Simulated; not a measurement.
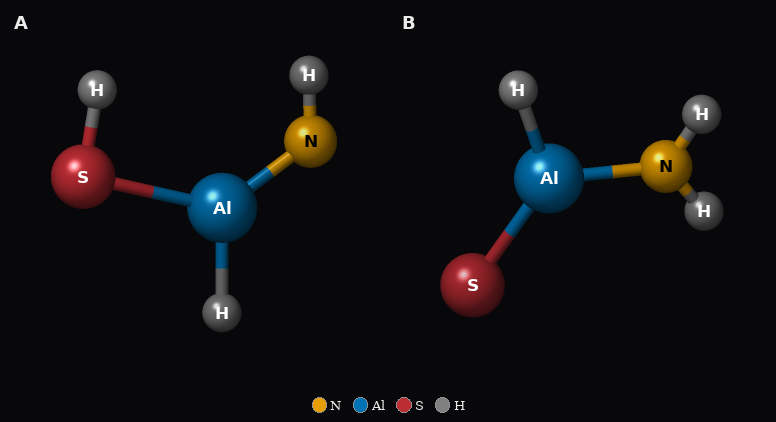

2 stationary structures of one formula. State: charge −1, singlet. Geometries: PBE0-D4/def2-TZVPD. Electronic energies: PBE0-D4/def2-TZVPD, without zero-point energy. No frequency run is at hand to confirm each as a minimum.

### Rank them by energy, lowest first.

B is lowest (Cs); A lies 166.6 kJ/mol above it (Cs).

Cost: of two timed runs behind this (inputs of 6 atoms), the shorter needed 17 s of wall time and the longer 19 s, on 2 threads of Arm Neoverse V2. The hosts were shared with other jobs. The program was a development build.
